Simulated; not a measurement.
Single-point calculation of TaH3

- system: TaH3 (P6₃/mmc, 8 atoms in the cell)
- method: DFT PBE, scalar-relativistic, plane waves, PAW, no spin polarisation

The structure was made by swapping elements on the sites of another compound; it need not be a known phase. It belongs to a series of runs on one base structure; here: Ni3Sn (D0_19) type (P6_3/mmc, No. 194). Figures and captions count atoms from 1; the log counts them from 0 in places.

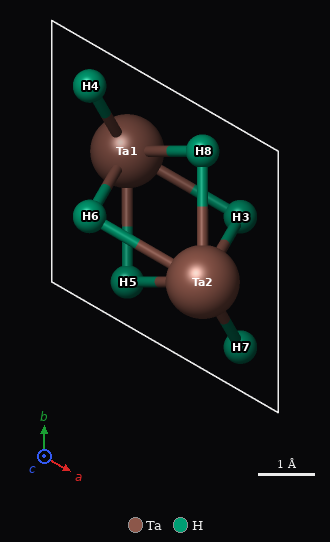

*The input geometry (ball-and-stick view of the cell of the calculation, along the c axis; atoms are numbered from 1 in the order of the input).*

## Input
```yaml
crystal:
  lattice:
    - [4.6695317907, 0.0, 0.0]
    - [-2.3347658954, 4.0439331545, 0.0]
    - [0.0, 0.0, 3.7480197349]
  atoms:
    - { symbol: Ta, position: [0.3333333333, 0.6666666667, 0.25] }
    - { symbol: Ta, position: [0.6666666667, 0.3333333333, 0.75] }
    - { symbol: H, position: [0.833, 0.666, 0.25] }
    - { symbol: H, position: [0.167, 0.833, 0.75] }
    - { symbol: H, position: [0.334, 0.167, 0.25] }
    - { symbol: H, position: [0.167, 0.334, 0.75] }
    - { symbol: H, position: [0.833, 0.167, 0.25] }
    - { symbol: H, position: [0.666, 0.833, 0.75] }
basis:
  ecutwfc: 420
kpoints:
  mp_grid: { grid: [6, 6, 6] }
hamiltonian:
  xc: pbe
scf:
  occupations: { method: gaussian, width: 0.1 }
  lower_state_search: "off"
output:
  forces: true
  stress: true
  eigenvalues: true
```

Launch command:
```bash
dft run input.yaml --threads 1 --pin off --max-ram 2560MiB --backend cpu --events-out ev --progress --plain --runs-dir out
```

## The program's output
```
Engine: dft, aarch64-unknown-linux-gnu
Pseudopotentials: kind: paw
Pseudopotential: Ta, paw, valence charge 13, recommended cutoff 420 eV (normal), Ta.paw
Pseudopotential: H, paw, valence charge 1, recommended cutoff 420 eV (normal), H.paw
Functional definition: PBE
  parameter kappa = 0.804
  parameter beta = 0.06672455060314922
  exchange = pbe_x(kappa = kappa, mu = beta*pi^2/3)
  correlation = pbe_c(beta = beta)
Crystal: 8 atoms, lattice volume = 70.775 Å³
Basis set: ecut = 420 eV, 1375 PW (Γ), exchange–correlation on 64×64×54 points (8 copies of the dense FFT grid, shifted against one another)
Bands: 24, of which v1, the nominal top of the filled ones, is band 16 counted from 1 (15 counted from 0)
Symmetry: 24 space group operations
Space group: P63/mmc (ITA 194), of the structure as read, at distance tolerance 4.1e-5 Å
k-points: 28 of 216
Non-local potential: Ta, projectors of the file, l = 0: 3, l = 1: 2, l = 2: 2, l = 3: 1
Non-local potential: H, projectors of the file, l = 0: 2, l = 1: 1
PAW form: soft (Blöchl's): semilocal exchange-correlation on the pseudo side does not see the compensation charge
PAW one-centre angular grid: Ta, 590 points (default); XC on 64 Gauss nodes
PAW one-centre angular grid: H, 110 points (default); XC on 64 Gauss nodes
Initial density: superposition of atomic densities (neutral atoms: chi_scale 0, normalization atom), corrected by the library's trained network
Initial wavefunctions: pseudopotential atomic-orbital guess
Functional: x = pbe(κ = 0.804, μ = 0.2195149727645171), c = pbe(β = 0.06672455060314922)
SCF iter   1: F=—  HF=-19956.628749 eV  |F-HF|=—  |Δ(HF+E_count)|=         —  Δρ=5.34e-3  dr2=1.16e-2  ethr=1.77e-3  ⟨swp⟩=5.4  Hψ=3158  notcnv=0  defer=1
preconditioner: auto → Kerker (q_TF=auto, 2.390 Å⁻¹)  [metal: Δε(μ)=0.052 eV  Ē_g=6.573 eV  σ=0.100 eV  W_gap=0.29  n_scr=20 (ndim 8)  ℏωp=17.7 eV  f_vac=0.000  D(μ)=3.34/eV (n_scr^D=26)]
SCF iter   2: F=—  HF=-19956.629482 eV  |F-HF|=—  |Δ(HF+E_count)|=   7.33e-4  Δρ=3.12e-3  dr2=4.22e-3  ethr=3.62e-5  ⟨swp⟩=1.0  Hψ=896  notcnv=0  defer=1
SCF iter   3: F=—  HF=-19956.629726 eV  |F-HF|=—  |Δ(HF+E_count)|=   2.45e-4  Δρ=2.97e-4  dr2=5.34e-5  ethr=1.32e-5  ⟨swp⟩=2.5  Hψ=817  notcnv=0  defer=1
SCF iter   4: F=—  HF=-19956.629736 eV  |F-HF|=—  |Δ(HF+E_count)|=   9.23e-6  Δρ=7.06e-5  dr2=2.19e-6  ethr=1.67e-7  ⟨swp⟩=2.6  Hψ=973  notcnv=0  defer=1
SCF iter   5: F=—  HF=-19956.629736 eV  |F-HF|=—  |Δ(HF+E_count)|=   7.03e-7  Δρ=1.84e-5  dr2=2.70e-7  ethr=6.85e-9  ⟨swp⟩=1.1  Hψ=620  notcnv=0  defer=1
SCF iter   6: F=-19956.629736 eV  HF=-19956.629736 eV  |F-HF|=4.25e-9  |Δ(HF+E_count)|=   1.21e-7  Δρ=4.08e-6  dr2=2.19e-8  ethr=3.13e-10  ⟨swp⟩=7.2  Hψ=2431  notcnv=0
SCF 1 converged in 6 iterations: F = -19956.629736 eV  dr2 = 2.19e-8
  greatest PAW one-centre occupation: 0.999 electrons in one spin orbital (limit 2), on the Ta atom at site 1 (counted from 0), in its partial waves of l = 0
SCF converged after 6 iterations
Free energy (F): -19956.629736 eV
Harris-Foulkes:  -19956.629736 eV  (|F-HF|=4.25e-9)
Internal energy: -19956.612907 eV  (E = F + TS)
E sigma→0 (E₀):  -19956.621322 eV
Entropy (-TS):   -0.016830 eV (-2.104 meV/atom)
Fermi energy:    10.450567 eV
--- Per-component energies (eV) ---
  E_band       = -437.589305
  E_kinetic    = 790.877180
  E_local      = -1776.124378  (includes V_loc(G=0)·N_el)
  E_nonlocal   = 32.693048
  E_hartree    = 604.265004
  E_xc         = -482.511214
  E_vxc        = -467.023771  (∫ρ·V_xc dr)
  E_paw        = -16793.572806  (= ΣΔE_a)
  E_vpaw       = -226.533486  (= ΣTr[D̂ρ^β])
  E_aug_tail   = -0.005796  (compensation charges beyond the density's cutoff)
  E_ewald      = -2332.233945
  E_smearing   = -0.016830  (= −TS)
  E_closure    = 0.000000  (closes the sum)
  Σ components = -19956.629736   (vs F -19956.629736, Δ=0.00e0)
--- Forces (eV/Å), atoms counted from 1 ---
  atom   1  Ta     0.00000000     0.00000000     0.00000000
  atom   2  Ta    -0.00000000    -0.00000000     0.00000000
  atom   3  H      0.00000000    -0.62747069     0.00000000
  atom   4  H      0.54340556    -0.31373535     0.00000000
  atom   5  H      0.54340556     0.31373535     0.00000000
  atom   6  H     -0.00000000     0.62747069     0.00000000
  atom   7  H     -0.54340556     0.31373535     0.00000000
  atom   8  H     -0.54340556    -0.31373535     0.00000000
  max |Σ_I F_I| component: 1.67e-16 eV/Å
--- Stress (GPa, compression-positive) ---
      -25.480819      -0.000000       0.000000
       -0.000000     -25.480819       0.000000
        0.000000       0.000000     -39.762966
  P = ⅓ Tr σ = -30.2415 GPa (-302.415 kbar)
--- Band table (eV; the first three rows and the last of 28) ---
  k-point 0: bands = ["-58.6993", "-58.6762", "-25.2536", "-25.1212", "-25.1212", "-25.0991", "-24.9570", "-24.9570", "-0.1008", "4.3360", "5.3138", "5.3138", "7.5052", "7.5052", "9.7105", "9.7105", "10.2206", "12.0582", "12.0582", "13.4877", "13.4877", "14.3622", "14.8342", "15.3587"]
  k-point 1: bands = ["-58.6974", "-58.6775", "-25.2567", "-25.1233", "-25.1090", "-25.1090", "-24.9667", "-24.9667", "0.2560", "4.3437", "5.2562", "5.2562", "6.9735", "6.9735", "10.0478", "10.0478", "10.5935", "12.1461", "12.6194", "12.6194", "13.9603", "13.9603", "15.4515", "15.7381"]
  k-point 2: bands = ["-58.6927", "-58.6811", "-25.2554", "-25.1788", "-25.0764", "-25.0764", "-24.9942", "-24.9942", "1.2508", "3.8871", "5.2307", "5.2307", "6.0923", "6.0923", "10.9497", "10.9497", "11.3511", "11.5649", "13.0059", "13.0059", "14.8706", "14.8706", "15.2719", "15.2719"]
  k-point 27: bands = ["-58.6866", "-58.6866", "-25.2814", "-25.2814", "-25.0390", "-25.0390", "-24.9859", "-24.9859", "4.6300", "4.6300", "4.8613", "4.8613", "5.1169", "5.1169", "9.7109", "9.7109", "11.2093", "11.2093", "11.8682", "11.8682", "13.0492", "13.0492", "14.4796", "14.4796"]
```

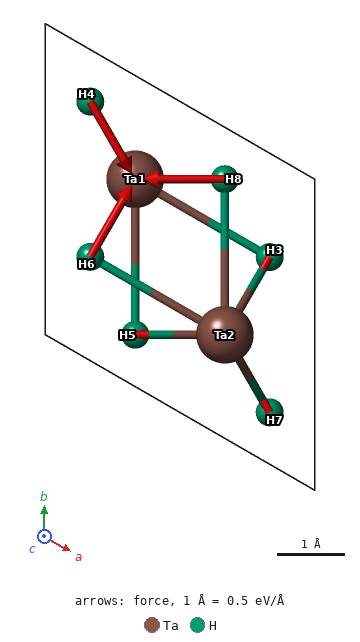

*Forces on the atoms as red arrows (ball-and-stick view of the cell of the calculation, along the c axis; atoms are numbered from 1 in the order of the input).*

The largest act on all 6 H atoms (0.63 eV/Å). The geometry is not a stationary point of this energy.

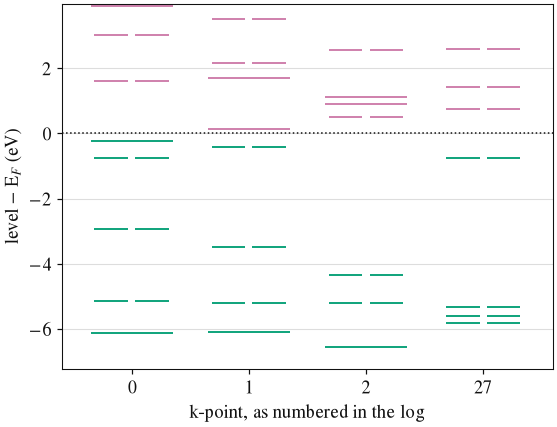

*Kohn–Sham levels near the Fermi level (dotted) at the few k-points that the log prints; levels within 0.02 eV of each other stand side by side.*

The system is metallic on the full mesh.

## Results in brief

```csv
quantity,value
outcome,converged
space group (tolerance 0.01 Å),P6₃/mmc (194)
electrons treated,32
free energy,−19956.6297 eV
Fermi energy,10.451 eV
gap on the k-point mesh,none (metallic)
pressure,−30.24 GPa
largest force (length of the vector),0.627 eV/Å
hardware,"1 thread of Arm Neoverse V2, 24 GiB of memory available, shared host"
wall time,1.9 s
peak memory,0.32 GiB
```

Spin–orbit coupling is left out, which matters for Ta. The cell is under a tension of 30 GPa at this level, so it is not at its equilibrium volume.
